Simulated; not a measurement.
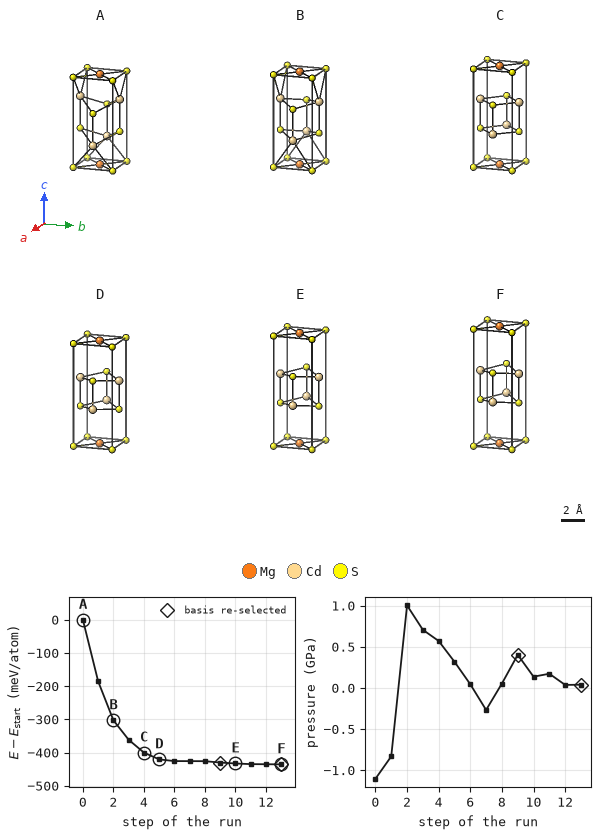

Frames of a relaxation of a crystal of MgCd₂S₃ (a generated structure, set up in P-4m2) (coarse preliminary run), marked on the history of the run. Style: ball-and-stick. Shown: the cell of the calculation, slightly off an axis.

These are results of an electronic-structure code, DFT PBE, scalar-relativistic, plane waves, PAW, not measurements. Set-up: plane-wave cutoff 420 eV; k-point mesh 4 × 4 × 2; occupations gaussian; smearing width 0.1 eV; no spin polarisation; cell and atoms relaxed; force threshold 0.04 eV/Å; at most 70 steps.

Question: What happens along the run?

Answer: After 11 accepted moves (13 points after the start) the energy has fallen by 435 meV per atom. The largest force component goes from 2.3 to 0.015 eV/Å. The pressure goes from −1.10 to 0.04 GPa. At 2 points the geometry stayed and the basis and grid were re-selected for the new cell (energy shift of 4.2 meV per atom at most each time). The largest moves relative to the cell, 1.44 Å, are those of Cd atoms. Largest moves by element: Cd 1.44 Å, S 0.27 Å. Mg stays in place. The volume changes by +22.7 %, with a = b 3.796 → 3.693 Å (−2.7 %), c 8.433 → 10.936 Å (+29.7 %). Near-neighbour distances that change, for instance: Cd–S 2.901 → 4.667 Å, Cd–S 3.005 → 2.721 Å, Cd–S 2.879 → 2.635 Å, Mg–S 2.684 → 2.611 Å. Near contacts open, among them: Cd–S (2.90 → 4.67 Å). Among the angles between lasting bonds that change: S–Cd–S 68.8° → 97.8°, Cd–S–Cd 111.2° → 82.2°, S–Cd–S 137.6° → 164.4°. The space group stays P-4m2 (No. 115). The run took 2.4 min on 1 thread of Intel(R) Xeon(R) Processor @ 2.50GHz (Skylake/Cascade Lake), on a shared host, peak memory 0.4 GiB. Energy changes below include the shifts from bases selected anew. From step 0 to 2: Cd atoms move most (0.40 Å), volume −1.3 %, energy −303 meV per atom. From step 2 to 4: Cd atoms move most (0.43 Å), volume +6.4 %, energy −97.3 meV per atom. From step 4 to 5: Cd atoms move most (0.21 Å), volume +4.3 %, energy −20.4 meV per atom. From step 5 to 10: Cd atoms move most (0.10 Å), volume +5.9 %, energy −12.4 meV per atom. From step 10 to 13: Cd atoms move most (0.09 Å), volume +5.8 %, energy −2.6 meV per atom.
